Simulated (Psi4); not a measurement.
## Geometry relaxation of SnS (part 1 of 3)

The run: geometry relaxation of SnS. Method and program: B97-1/3-21G, RKS, dispersion D3(BJ) (Psi4 1.11).

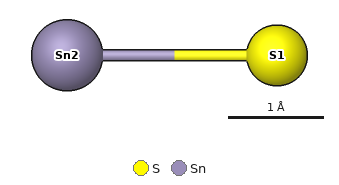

Figure 1. The starting structure (ball-and-stick view, seen on its broad side; atoms are numbered from 1 in the order of the input). Sticks mark near contacts. Bond lengths as drawn: S–Sn 2.21 Å.

### Input file (run.py)
```python
import psi4

psi4.set_memory('1600 MB')
psi4.set_num_threads(1)
psi4.core.set_output_file('ssn.out', False)

molecule = psi4.geometry("""
S      0.00000000     0.00000000     0.00000000
Sn     0.00000000     0.00000000     4.17445414
units bohr
""")

psi4.set_options({
    'basis': '3-21G',
    'reference': 'rks',
    'geom_maxiter': 60,
    'scf_type': 'pk',
})

result = psi4.optimize('b97-1-d3bj2b')
print(f'total energy {result:.8f} hartree = {result * 27.211386:.5f} eV')
molecule.save_xyz_file('final.xyz', False)
for k, v in sorted(psi4.core.scalar_variables().items()):
    print(f'{k:45s} {v:18.10f}')
```

Run as:
```bash
python run.py
```

### The program's output
```
gradient() will perform analytic gradient computation.

   => Loading Basis Set <=

    Name: 3-21G
    Role: ORBITAL
    Keyword: BASIS

   => B97-1-D3(BJ): Empirical Dispersion <=

        s6 =       1.000000
        s8 =       0.481400
        a1 =       0.000000
        a2 =       6.227900

         ---------------------------------------------------------
                                   SCF
                              RKS Reference
                        1 Threads,   1525 MiB Core
         ---------------------------------------------------------

  ==> Geometry <==

    Molecular point group: c2v
    Full point group: C_inf_v

    Geometry (in Bohr), charge = 0, multiplicity = 1:

       Center              X                  Y                   Z               Mass
    ------------   -----------------  -----------------  -----------------  -----------------
         S            0.000000000000     0.000000000000    -3.295661817812    31.972071174400
         SN           0.000000000000     0.000000000000     0.878792322188   119.902201630000

  Running in c2v symmetry.

  Rotational constants: A = ************  B =      0.13686  C =      0.13686 [cm^-1]
  Rotational constants: A = ************  B =   4103.00294  C =   4103.00294 [MHz]
  Nuclear repulsion =  191.641822659956205

  Charge       = 0
  Multiplicity = 1
  Electrons    = 66
  Nalpha       = 33
  Nbeta        = 33

  ==> Algorithm <==

  SCF Algorithm Type is PK.
  DIIS enabled.
  MOM disabled.
  Fractional occupation disabled.
  Guess Type is SAD.
  Energy threshold   = 1.00e-08
  Density threshold  = 1.00e-08
  Integral threshold = 1.00e-12

  ==> Primary Basis <==

  Basis Set: 3-21G
    Blend: 3-21G
    Number of shells: 20
    Number of basis functions: 46
    Number of Cartesian functions: 46
    Spherical Harmonics?: false
    Max angular momentum: 2

  ==> DFT Potential <==

   => LibXC <=

    Version 7.1.2

   => Composite Functional: B97-1-D3BJ2B <=

    B97-1-d3bj2b Hyb-GGA Exchange-Correlation Functional

    Deriv               =              1
    GGA                 =           TRUE
    Meta                =          FALSE

    Exchange Hybrid     =           TRUE
    MP2 Hybrid          =          FALSE

   => Exchange-Correlation Functionals <=

    1.0000       Becke 97-1

   => Exact (HF) Exchange <=

    0.2100               HF

   => LibXC Density Thresholds  <==

    XC_HYB_GGA_XC_B97_1:  1.00E-14

   => Molecular Quadrature <=

    Radial Scheme          =       TREUTLER
    Pruning Scheme         =           NONE
    Nuclear Scheme         =       TREUTLER

    Blocking Scheme        =         OCTREE
    BS radius alpha        =              1
    Pruning alpha          =              1
    Radial Points          =             75
    Spherical Points       =            302
    Total Points           =          41404
    Total Blocks           =            384
    Max Points             =            256
    Max Functions          =             45
    Weights Tolerance      =       1.00E-15

  ==> Integral Setup <==

  Using in-core PK algorithm.
   Calculation information:
      Number of atoms:                   2
      Number of AO shells:              20
      Number of primitives:             48
      Number of atomic orbitals:        46
      Number of basis functions:        46

      Integral cutoff                 1.00e-12
      Number of threads:                 1

  Performing in-core PK
  Using 1169642 doubles for integral storage.
  We computed 18505 shell quartets total.
  Whereas there are 22155 unique shell quartets.

  ==> DiskJK: Disk-Based J/K Matrices <==

    J tasked:                  Yes
    K tasked:                  Yes
    wK tasked:                  No
    Memory [MiB]:             1106
    Schwarz Cutoff:          1E-12

  Cached 100.0% of DFT collocation blocks in 0.037 [GiB].

  Minimum eigenvalue in the overlap matrix is 1.2678946258E-03.
  Reciprocal condition number of the overlap matrix is 3.0910033478E-04.
    Using symmetric orthogonalization.

  ==> Pre-Iterations <==

  SCF Guess: Superposition of Atomic Densities via on-the-fly atomic UHF (no occupation information).

   -------------------------
    Irrep   Nso     Nmo
   -------------------------
     A1        24      24
     A2         2       2
     B1        10      10
     B2        10      10
   -------------------------
    Total      46      46
   -------------------------

  ==> Iterations <==

                        Total Energy        Delta E     RMS |[F,P]|

   @RKS iter SAD: -6390.59070532434362   -6.39059e+03   0.00000e+00
   @RKS iter   1: -6395.06129127448730   -4.47059e+00   2.14811e-02 ADIIS/DIIS
   @RKS iter   2: -6395.17919096695641   -1.17900e-01   8.79712e-03 ADIIS/DIIS
   @RKS iter   3: -6395.15178763301719    2.74033e-02   9.92523e-03 ADIIS/DIIS
   @RKS iter   4: -6395.21359728181596   -6.18096e-02   2.20490e-03 ADIIS/DIIS
   @RKS iter   5: -6395.21691710784762   -3.31983e-03   1.44826e-04 ADIIS/DIIS
   @RKS iter   6: -6395.21693351356680   -1.64057e-05   5.52787e-05 DIIS
   @RKS iter   7: -6395.21693566746217   -2.15390e-06   1.44585e-06 DIIS
   @RKS iter   8: -6395.21693566891645   -1.45428e-09   3.35470e-07 DIIS
   @RKS iter   9: -6395.21693566899194   -7.54881e-11   5.58811e-08 DIIS
   @RKS iter  10: -6395.21693566899557   -3.63798e-12   1.11728e-09 DIIS
  Energy and wave function converged.

  ==> Post-Iterations <==

   Electrons on quadrature grid:
      Ntotal   =   65.9999967760 ; deviation = -3.224e-06

    Orbital Energies [Eh]
    ---------------------

    Doubly Occupied:

       1A1  -1024.713877     2A1  -152.123947     1B2  -141.746619
       1B1  -141.746619     3A1  -141.745987     4A1   -88.232344
       5A1   -29.634717     2B2   -25.266053     2B1   -25.266053
       6A1   -25.263471     1A2   -17.889937     7A1   -17.889936
       8A1   -17.888397     3B1   -17.888148     3B2   -17.888148
       9A1    -7.878766    10A1    -5.831646     4B2    -5.829190
       4B1    -5.829190    11A1    -4.796883     5B2    -3.336144
       5B1    -3.336144    12A1    -3.331392    13A1    -1.124450
      14A1    -1.122378     2A2    -1.122377     6B2    -1.118638
       6B1    -1.118638    15A1    -0.688057    16A1    -0.411454
       7B2    -0.267102     7B1    -0.267102    17A1    -0.260724

    Virtual:

       8B1    -0.095054     8B2    -0.095054    18A1     0.017791
      19A1     0.172856     9B1     0.232610     9B2     0.232610
      20A1     0.259531    21A1     0.525653    10B2     0.559084
      10B1     0.559084    22A1     0.640021    23A1     2.553310
      24A1   207.814017

    Final Occupation by Irrep:
             A1    A2    B1    B2
    DOCC [    17,    2,    7,    7 ]
    NA   [    17,    2,    7,    7 ]
    NB   [    17,    2,    7,    7 ]

  @RKS Final Energy: -6395.21693566899557

   => Energetics <=

    Nuclear Repulsion Energy =            191.6418226599562047
    One-Electron Energy =               -9204.7369436186309031
    Two-Electron Energy =                2765.7479804483100452
    DFT Exchange-Correlation Energy =    -147.8615109686419089
    Empirical Dispersion Energy =          -0.0082841899895653
    VV10 Nonlocal Energy =                  0.0000000000000000
    Total Energy =                      -6395.2169356689955748

Computation Completed

Properties will be evaluated at   0.000000,   0.000000,   0.000000 [a0]

Properties computed using the SCF density matrix

 Multipole Moments:

 ------------------------------------------------------------------------------------
     Multipole            Electronic (a.u.)      Nuclear  (a.u.)        Total (a.u.)
 ------------------------------------------------------------------------------------

 L = 1.  Multiply by 2.5417464519 to convert [e a0] to [Debye]
 Dipole X            :          0.0000000            0.0000000            0.0000000
 Dipole Y            :          0.0000000            0.0000000            0.0000000
 Dipole Z            :         10.2296211           -8.7909730            1.4386482
 Magnitude           :                                                    1.4386482

 ------------------------------------------------------------------------------------

	total time  =          4 seconds =       0.07 minutes

         ------------------------------------------------------------
                                   SCF GRAD
         ------------------------------------------------------------

  ==> Geometry <==

    Molecular point group: c2v
    Full point group: C_inf_v

    Geometry (in Bohr), charge = 0, multiplicity = 1:

       Center              X                  Y                   Z               Mass
    ------------   -----------------  -----------------  -----------------  -----------------
         S            0.000000000000     0.000000000000    -3.295661817812    31.972071174400
         SN           0.000000000000     0.000000000000     0.878792322188   119.902201630000

  Nuclear repulsion =  191.641822659956205

  ==> Basis Set <==

  Basis Set: 3-21G
    Blend: 3-21G
    Number of shells: 20
    Number of basis functions: 46
    Number of Cartesian functions: 46
    Spherical Harmonics?: false
    Max angular momentum: 2

  ==> DirectJKGrad: Integral-Direct SCF Gradients <==

    Gradient:                    1
    J tasked:                  Yes
    K tasked:                  Yes
    wK tasked:                  No
    Integrals threads:           1
    Schwarz Cutoff:          1E-12

   => Molecular Quadrature <=

    Radial Scheme          =       TREUTLER
    Pruning Scheme         =           NONE
    Nuclear Scheme         =       TREUTLER

    Blocking Scheme        =         OCTREE
    BS radius alpha        =              1
    Pruning alpha          =              1
    Radial Points          =             75
    Spherical Points       =            302
    Total Points           =          41404
    Total Blocks           =            384
    Max Points             =            256
    Max Functions          =             45
    Weights Tolerance      =       1.00E-15

  -Total Gradient:
     Atom            X                  Y                   Z
    ------   -----------------  -----------------  -----------------
       1        0.000000000000     0.000000000000     0.043351904176
       2        0.000000000000    -0.000000000000    -0.043381844716

	total time  =          1 seconds =       0.02 minutes

    			-----------------------------------------

    			 OPTKING 3.0: for geometry optimizations

    			        with contributions from

    			-----------------------------------------

	                            ===> Fragment 1 <==

	 Z (Atomic Numbers)          Masses                          Geom
	      16.000000            31.972071          0.00000000  0.00000000 -3.29566182
	      50.000000            119.902202         0.00000000  0.00000000  0.87879232

	 - Coordinate -           - BOHR/RAD -       - ANG/DEG -
	 R(1,2)           =         4.174454           2.209026

	        --- Internal Coordinate Step in ANG or DEG, aJ/ANG or AJ/DEG ---
	-------------------------------------------------------------------------------
	           Coordinate      Previous         Force          Change          New
	           ----------      --------        ------          ------        ------
	               R(1,2)       2.20903        0.35729        0.11759       2.32662
	-------------------------------------------------------------------------------

	                                 ==> Convergence Check <==

	Measures of convergence in internal coordinates in au.

	Criteria marked as inactive (o), active & met (*), and active & unmet ( ).

	----------------------------------------------------------------------------------------------~
	   Step    Total Energy     Delta E     Max Force     RMS Force      Max Disp      RMS Disp   ~
	----------------------------------------------------------------------------------------------~
	  Convergence Criteria     1.00e-06 *    3.00e-04 *             o    1.20e-03 *             o~
	----------------------------------------------------------------------------------------------~
	     1   -6395.21693567   -6.40e+03      4.34e-02      4.34e-02 o    2.22e-01      2.22e-01 o  ~
	----------------------------------------------------------------------------------------------

Next Geometry in Ang
	Fragment 1 (Ang)

	    S   0.0000000000   0.0000000000  -1.8027845447
	   Sn   0.0000000000   0.0000000000   0.5238322865

    Structure for next step:
    Molecular point group: c2v
    Full point group: C_inf_v

    Geometry (in Bohr), charge = 0, multiplicity = 1:

    S            0.000000000000     0.000000000000    -3.471096430095
    SN           0.000000000000     0.000000000000     0.925572179723

gradient() will perform analytic gradient computation.

  ==> Geometry <==

    Molecular point group: c2v
    Full point group: C_inf_v

    Geometry (in Bohr), charge = 0, multiplicity = 1:

       Center              X                  Y                   Z               Mass
    ------------   -----------------  -----------------  -----------------  -----------------
         S            0.000000000000     0.000000000000    -3.471096430095    31.972071174400
         SN           0.000000000000     0.000000000000     0.925572179723   119.902201630000

  Running in c2v symmetry.

  Rotational constants: A = ************  B =      0.12338  C =      0.12338 [cm^-1]
  Rotational constants: A = ************  B =   3698.73955  C =   3698.73955 [MHz]
  Nuclear repulsion =  181.955946876148232

  Charge       = 0
  Multiplicity = 1
  Electrons    = 66
  Nalpha       = 33
  Nbeta        = 33

  ==> Algorithm <==

  SCF Algorithm Type is PK.
  DIIS enabled.
  MOM disabled.
  Fractional occupation disabled.
  Guess Type is READ.
  Energy threshold   = 1.00e-08
  Density threshold  = 1.00e-08
  Integral threshold = 1.00e-12

   => Molecular Quadrature <=
```

Cost: the Psi4 run behind this (2 atoms in its input) needed 15 s of wall time on one thread of AMD EPYC 7571. The host was shared, so the time is rough.
